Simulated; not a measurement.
# Geometry relaxation of C₃H₄Cl (charge +1) (part 4 of 4)

C₃H₄Cl, charge +1; RKS PBE-D4/def2-SVP.

Geometry of the input (Å):
```
C  -0.1311  1.0028  0.2375
C  -0.2069  -0.5015  0.1893
C  1.1776  -2.2734  -1.5331
Cl 0.4190  -1.2924  -0.5883
H  -1.1349  1.3957  0.0635
H  0.1896  1.2916  1.2404
H  0.5585  1.3976  -0.5038
H  -0.8718  -1.0204  0.8945
```

## Trajectory as extended XYZ, continued
```
8
Properties=species:S:1:pos:R:3:forces:R:3 step=57 energy=-15667.64360
C    -0.0540    0.9175    0.6468    0.0238   0.1643  -0.0818
C    -0.7967   -0.0077    1.0656   -0.1170  -0.1148   0.0729
C     1.3912   -0.8284   -1.5701    0.1102   0.1517  -0.0305
Cl    0.2410   -1.8983   -1.0207   -0.1342  -0.1436   0.0487
H    -0.8954    0.4931   -0.1847    0.0422  -0.0213  -0.0137
H     0.4340    1.9001    0.5644    0.0113  -0.0299   0.0493
H     1.1943    0.1490   -0.9833    0.0046  -0.0327  -0.0299
H    -1.5144   -0.7254    1.4821    0.0591   0.0264  -0.0150
8
Properties=species:S:1:pos:R:3:forces:R:3 step=58 energy=-15667.65060
C    -0.0913    0.9540    0.6755   -0.2065  -0.0070  -0.3881
C    -0.8075    0.0146    1.1066   -0.3119  -0.2208   0.0036
C     1.3726   -0.8398   -1.5746    0.1772   0.2595  -0.0303
Cl    0.1749   -1.8636   -1.0326   -0.1775  -0.2134   0.0641
H    -0.7475    0.3957   -0.2451    0.2880   0.1677   0.4177
H     0.3923    1.9363    0.5761    0.0210  -0.0330   0.0691
H     1.2156    0.1486   -0.9922    0.0013  -0.1134  -0.0927
H    -1.5092   -0.7458    1.4864    0.2084   0.1604  -0.0433
8
Properties=species:S:1:pos:R:3:forces:R:3 step=59 energy=-15667.66134
C    -0.1097    0.9651    0.6907   -0.2529  -0.0873  -0.3776
C    -0.8257    0.0256    1.1219   -0.1738  -0.0916  -0.0122
C     1.3822   -0.8521   -1.5867    0.1738   0.2771  -0.0500
Cl    0.1774   -1.8658   -1.0409   -0.2098  -0.2484   0.0893
H    -0.6993    0.3737   -0.2456    0.2963   0.2099   0.3823
H     0.3808    1.9437    0.5940    0.0298  -0.0259   0.0558
H     1.2165    0.1468   -1.0293    0.0111  -0.0899  -0.0699
H    -1.5223   -0.7370    1.4957    0.1254   0.0561  -0.0178
8
Properties=species:S:1:pos:R:3:forces:R:3 step=60 energy=-15667.70684
C    -0.1719    1.0069    0.7327   -0.3029  -0.4380  -0.6238
C    -0.8822    0.0574    1.1499    0.0991   0.2319   0.0119
C     1.3599   -0.8724   -1.6472    0.1311   0.1143  -0.0691
Cl    0.1978   -1.8952   -1.0164   -0.1828  -0.2267   0.0887
H    -0.5093    0.3231   -0.2579    0.4293   0.5026   0.5218
H     0.3504    1.9709    0.6637   -0.0097  -0.0143   0.0390
H     1.2098    0.1356   -1.1171   -0.0544   0.0508  -0.0279
H    -1.5544   -0.7263    1.4923   -0.1096  -0.2205   0.0596
8
Properties=species:S:1:pos:R:3:forces:R:3 step=61 energy=-15667.77233
C    -0.2087    1.0349    0.7619   -0.2086  -0.7438  -0.9190
C    -0.9185    0.0753    1.1553    0.0837   0.3100   0.1006
C     1.3460   -0.8958   -1.6581   -0.0709  -0.0162  -0.0180
Cl    0.1975   -1.9213   -0.9896   -0.0300  -0.1702   0.0291
H    -0.3167    0.2991   -0.2523    0.4682   0.7819   0.6581
H     0.3194    1.9973    0.7161   -0.0485  -0.0132   0.0764
H     1.1578    0.1421   -1.2009   -0.0803   0.0838   0.0292
H    -1.5767   -0.7315    1.4676   -0.1135  -0.2322   0.0436
8
Properties=species:S:1:pos:R:3:forces:R:3 step=62 energy=-15667.89914
C    -0.2138    1.0473    0.7749   -0.2124  -0.7266  -0.6557
C    -0.9382    0.0815    1.1277   -0.0544   0.3423   0.4309
C     1.2975   -0.9066   -1.6794   -0.3156  -0.2496   0.1521
Cl    0.2239   -1.9830   -0.9480    0.2091   0.1964  -0.1048
H    -0.1296    0.3292   -0.2071    0.5189   0.5624   0.0307
H     0.2815    2.0274    0.7616   -0.0441   0.0077   0.1321
H     1.0765    0.1421   -1.2439   -0.0805   0.0129   0.0433
H    -1.5978   -0.7380    1.4142   -0.0210  -0.1455  -0.0286
8
Properties=species:S:1:pos:R:3:forces:R:3 step=63 energy=-15668.02692
C    -0.2490    1.0558    0.7589    0.2666  -0.9275  -0.9659
C    -0.9617    0.0829    1.1173   -0.1923   0.1697   0.3850
C     1.2513   -0.9151   -1.6833   -0.5341  -0.5402   0.3203
Cl    0.2152   -2.0069   -0.9090    0.4176   0.4362  -0.2849
H     0.0605    0.3686   -0.2281    0.2589   0.7657   0.3537
H     0.2552    2.0333    0.8023   -0.2087   0.0097   0.1668
H     1.0270    0.1434   -1.2553   -0.0630   0.0533   0.0771
H    -1.5984   -0.7620    1.3973    0.0549   0.0331  -0.0521
8
Properties=species:S:1:pos:R:3:forces:R:3 step=64 energy=-15668.17638
C    -0.2293    1.0210    0.7342    0.3625  -0.2878  -0.6957
C    -0.9618    0.0622    1.0929   -0.1914   0.1175   0.3700
C     1.1894   -0.9238   -1.6850   -0.5957  -0.6543   0.4108
Cl    0.2013   -2.0219   -0.8612    0.5015   0.7543  -0.3696
H     0.2284    0.4581   -0.2187    0.1707   0.3328   0.0092
H     0.1937    2.0388    0.8168   -0.2780  -0.0711   0.2758
H     0.9764    0.1424   -1.2436    0.1168  -0.0796  -0.0671
H    -1.5981   -0.7768    1.3647   -0.0864  -0.1118   0.0666
8
Properties=species:S:1:pos:R:3:forces:R:3 step=65 energy=-15668.31727
C    -0.2420    0.9845    0.6857    0.9983   0.1710  -0.7702
C    -0.9727    0.0350    1.0810   -0.2120  -0.3963   0.0971
C     1.1356   -0.9662   -1.7227   -0.6670  -0.3717   0.7318
Cl    0.1510   -1.9541   -0.7764    0.4755   0.6096  -0.5072
H     0.3985    0.5521   -0.2341   -0.3040   0.3566   0.3740
H     0.1061    2.0268    0.8699   -0.4336  -0.2314   0.2031
H     1.0240    0.1279   -1.2841    0.2047  -0.2410  -0.2446
H    -1.6004   -0.8061    1.3807   -0.0618   0.1030   0.1159
8
Properties=species:S:1:pos:R:3:forces:R:3 step=66 energy=-15668.44186
C    -0.1680    0.9217    0.6708    0.7715   1.6370  -0.7542
C    -0.9283   -0.0204    1.0477   -0.1506  -0.8356  -0.1021
C     1.0740   -1.0209   -1.7204   -0.6026  -0.0596   0.8055
Cl    0.0498   -1.8787   -0.6990    0.5591   0.6894  -0.5675
H     0.5452    0.6756   -0.2474   -0.4531   0.2034   0.7114
H    -0.0701    2.0436    0.9127   -0.2221  -1.2641   0.0209
H     1.0909    0.1066   -1.3339    0.1102  -0.6406  -0.3261
H    -1.5935   -0.8275    1.3694   -0.0125   0.2701   0.2122
8
Properties=species:S:1:pos:R:3:forces:R:3 step=67 energy=-15668.51543
C    -0.2010    0.9467    0.5824    1.2806   1.8608   0.0751
C    -0.8780   -0.0643    0.9735   -0.1157  -0.8459  -0.3062
C     1.0524   -1.0976   -1.7052   -0.5931   0.1127   0.7405
Cl   -0.0642   -1.8209   -0.6717    0.7260   0.7611  -0.5295
H     0.6468    0.8127   -0.2470   -1.0904   0.2378   0.8536
H    -0.1916    2.0378    1.0384   -0.1593  -1.7551  -0.7147
H     1.1551    0.0342   -1.3619    0.0222  -0.7830  -0.3005
H    -1.5196   -0.8485    1.3915   -0.0702   0.4117   0.1817
8
Properties=species:S:1:pos:R:3:forces:R:3 step=68 energy=-15668.84429
C    -0.1810    0.9164    0.5774    1.2217   1.8211  -0.1665
C    -0.8256   -0.1662    0.8692    0.0954  -0.7793  -0.4400
C     1.0252   -1.1362   -1.6942   -0.5061  -0.0186   0.6736
Cl   -0.0969   -1.6631   -0.5538    0.4788   0.2211  -0.5222
H     0.6545    0.9275   -0.2366   -1.0292   0.0458   0.8621
H    -0.2637    1.9450    1.0886   -0.1637  -1.2105  -0.3855
H     1.2251   -0.0231   -1.4625   -0.0098  -0.3858  -0.1796
H    -1.5376   -0.8004    1.4118   -0.0870   0.3062   0.1581
8
Properties=species:S:1:pos:R:3:forces:R:3 step=69 energy=-15669.09229
C    -0.1492    0.9492    0.5966    0.0594  -0.7659  -0.4923
C    -0.7251   -0.2479    0.7237   -0.6409   0.3031   0.8325
C     0.9999   -1.2022   -1.6476    0.0720  -0.0864  -0.2181
Cl   -0.1252   -1.6002   -0.5056    0.0109   0.1790   0.1391
H     0.6162    1.0625   -0.2035   -0.0331   0.2546   0.1655
H    -0.3552    1.8615    1.1834   -0.2081  -0.2035   0.1982
H     1.2490   -0.1029   -1.5411    0.0375  -0.1281  -0.0290
H    -1.5104   -0.7200    1.3941    0.7024   0.4473  -0.5958
8
Properties=species:S:1:pos:R:3:forces:R:3 step=70 energy=-15669.16884
C    -0.1608    0.9736    0.6150    0.2706   0.5404  -0.1200
C    -0.7161   -0.2255    0.7209   -0.0362   0.0785   0.1836
C     0.9866   -1.3153   -1.7232    0.0916   0.3613   0.2540
Cl   -0.1099   -1.5607   -0.4859   -0.2209  -0.3772  -0.0977
H     0.6240    1.2279   -0.1476   -0.3719  -0.1090   0.4036
H    -0.4657    1.8065    1.2951    0.0365  -0.3484  -0.2029
H     1.3333   -0.2327   -1.6602   -0.0720  -0.2294  -0.1388
H    -1.4914   -0.6738    1.3859    0.3024   0.0838  -0.2818
8
Properties=species:S:1:pos:R:3:forces:R:3 step=71 energy=-15669.18754
C    -0.1539    0.9996    0.6305    0.1966   0.3038  -0.1798
C    -0.6930   -0.2083    0.7092   -0.1772  -0.0817   0.0424
C     1.0008   -1.3575   -1.7015   -0.1202   0.2671  -0.0005
Cl   -0.1367   -1.5766   -0.4921    0.2367   0.0012  -0.0415
H     0.6359    1.2867   -0.1062   -0.2847  -0.0904   0.2593
H    -0.5031    1.8021    1.3199    0.0876  -0.2483  -0.1028
H     1.3118   -0.2623   -1.7076   -0.0187  -0.2888   0.0669
H    -1.4619   -0.6837    1.3479    0.0800   0.1371  -0.0440
8
Properties=species:S:1:pos:R:3:forces:R:3 step=72 energy=-15669.19564
C    -0.1676    1.0105    0.6147    0.1347  -0.1021   0.0448
C    -0.6936   -0.2052    0.6945   -0.0548   0.0320   0.0794
C     0.9851   -1.3560   -1.7077    0.0578   0.1179   0.0141
Cl   -0.1280   -1.5774   -0.4865    0.0168   0.0184  -0.0757
H     0.6173    1.2981   -0.1095   -0.0575   0.0336   0.0080
H    -0.4892    1.7830    1.3400   -0.0557  -0.0390  -0.0721
H     1.3266   -0.2762   -1.6900   -0.0436  -0.1289  -0.0190
H    -1.4505   -0.6768    1.3444    0.0024   0.0681   0.0205
8
Properties=species:S:1:pos:R:3:forces:R:3 step=73 energy=-15669.19495 accepted=F
C    -0.1683    1.0091    0.6159    0.1622  -0.1309   0.0004
C    -0.6985   -0.2012    0.7092   -0.0512  -0.0851  -0.0088
C     0.9889   -1.3497   -1.7170   -0.0228  -0.0327   0.0220
Cl   -0.1258   -1.5914   -0.5067   -0.0073   0.1622   0.0730
H     0.6242    1.2900   -0.1024   -0.0682   0.0315  -0.0227
H    -0.4960    1.7907    1.3262   -0.0543   0.0007  -0.0011
H     1.3298   -0.2756   -1.6884    0.0111   0.0138  -0.0115
H    -1.4542   -0.6719    1.3632    0.0306   0.0406  -0.0513
8
Properties=species:S:1:pos:R:3:forces:R:3 step=74 energy=-15669.19863
C    -0.1588    1.0052    0.6208    0.0153  -0.0298  -0.0116
C    -0.6943   -0.2053    0.6979    0.0019  -0.0013   0.0426
C     0.9868   -1.3543   -1.7088    0.0197   0.0278   0.0028
Cl   -0.1279   -1.5771   -0.4919   -0.0118  -0.0009  -0.0256
H     0.6140    1.3006   -0.1113    0.0022   0.0163   0.0086
H    -0.4948    1.7805    1.3352   -0.0200  -0.0205  -0.0200
H     1.3280   -0.2787   -1.6910    0.0006  -0.0222  -0.0160
H    -1.4529   -0.6710    1.3489   -0.0079   0.0307   0.0191
8
Properties=species:S:1:pos:R:3:forces:R:3 step=75 energy=-15669.19919
C    -0.1582    1.0031    0.6196   -0.0002   0.0005   0.0017
C    -0.6913   -0.2079    0.7005   -0.0223   0.0012   0.0351
C     0.9847   -1.3539   -1.7108    0.0194   0.0178  -0.0199
Cl   -0.1356   -1.5765   -0.5004    0.0047   0.0191   0.0036
H     0.6125    1.3068   -0.1108    0.0025   0.0056  -0.0063
H    -0.5038    1.7740    1.3338    0.0047  -0.0048  -0.0066
H     1.3417   -0.2831   -1.6926   -0.0198  -0.0346   0.0133
H    -1.4499   -0.6625    1.3606    0.0110  -0.0049  -0.0209
8
Properties=species:S:1:pos:R:3:forces:R:3 step=76 energy=-15669.19931
C    -0.1581    1.0037    0.6206    0.0022  -0.0010  -0.0029
C    -0.6917   -0.2070    0.7017   -0.0032   0.0017   0.0116
C     0.9853   -1.3546   -1.7118    0.0052   0.0025  -0.0070
Cl   -0.1333   -1.5759   -0.4992   -0.0039   0.0017   0.0032
H     0.6132    1.3062   -0.1098    0.0000   0.0032  -0.0014
H    -0.5031    1.7758    1.3335   -0.0002  -0.0023  -0.0015
H     1.3387   -0.2837   -1.6929   -0.0013  -0.0042   0.0028
H    -1.4510   -0.6645    1.3580    0.0012  -0.0016  -0.0048
```

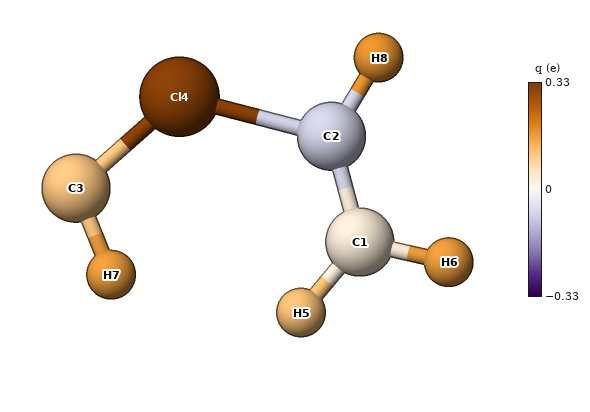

Mulliken charges, as the colour of each atom (ball-and-stick view, seen on its broad side; atoms are numbered from 1 in the order of the input). By element: C −0.07 to +0.11, Cl +0.31 and H +0.11 to +0.17 e.

## Key numbers

```json
{"quantity": "outcome", "value": "converged"}
{"quantity": "total energy", "value": "−15669.1993 eV"}
{"quantity": "mean-field energy", "value": "−15669.0735 eV"}
{"quantity": "dispersion energy", "value": "−0.1259 eV"}
{"quantity": "SCF solution under orbital rotations", "value": "stable"}
{"quantity": "largest force (length of the vector) at the end", "value": "0.012 eV/Å"}
{"quantity": "wall time", "value": "86 s (CPU time 2.7 min)"}
{"quantity": "peak memory", "value": "0.11 GiB"}
```

Hardware: 2 threads of Arm Neoverse V1. The host was shared with other jobs. The program was a development build.
